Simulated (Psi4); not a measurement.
**Single-point calculation, with input and output: C2H4 (charge +1)**

System: C2H4, charge +1, multiplicity 2.
Method: HF/CBS, UHF (Psi4 1.11).

The geometry comes from this level: GFN2-xTB.

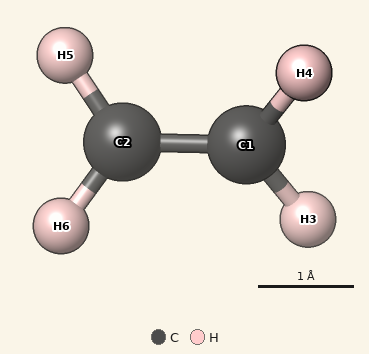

**Figure 1.** The input geometry (ball-and-stick view, seen at a tilt; atoms are numbered from 1 in the order of the input). Bond lengths as drawn: C–C 1.31 Å and C–H 1.10 Å.

The input (c2h4.inp):
```
memory 1.6 GB

molecule {
  1 2
  C     -0.30560651    -1.19151012    -0.11117259
  C      0.30437819     1.19147232     0.11147494
  H     -1.99107214    -2.07202800     0.71407081
  H      0.79582036    -2.60852125    -1.15093770
  H      1.35378090     2.28821267    -1.30079298
  H     -0.15728191     2.39237438     1.73735751
  units au
  no_reorient
  no_com
}

set {
  reference uhf
  scf_type incore
  freeze_core true
}

e, wfn = energy("scf/jun-cc-pv[dt]z", return_wfn=True)
```

Machine: 1 thread of Intel Xeon (Granite Rapids), 16 GiB of memory available, shared host.

Command:
```bash
psi4 -i c2h4.inp -o c2h4.out -n 1
```

What the program printed:
```
Psi4 1.11 release

RuntimeError:
Fatal Error: INCORE is not a valid choice

Printing out the relevant lines from the Psithon --> Python processed input file:
      no_reorient
      no_com
    """)
    core.IO.set_default_namespace("")
    core.set_global_option("REFERENCE", "uhf")
--> core.set_global_option("SCF_TYPE", "incore")
    core.set_global_option("FREEZE_CORE", "true")
    e, wfn = energy("scf/jun-cc-pv[dt]z", return_wfn=True)

!----------------------------------------------------------------------------------!
!                                                                                  !
! Fatal Error: INCORE is not a valid choice                                        !
!                                                                                  !
!----------------------------------------------------------------------------------!

    Psi4 run time: 0:00:00.08
```

Outcome:

- outcome: refused by the program

Diagnosis:

Some settings of this run were drawn to be unusual or wrong (scf_type set to incore (from df)). The program refused the input: “Fatal Error: INCORE is not a valid choice”

Cost: the Psi4 run behind this (6 atoms in its input) lasted 0.88 s of wall time on one thread of Intel Xeon 6975P-C (Granite Rapids). The machine was shared with other jobs, which can slow a run.
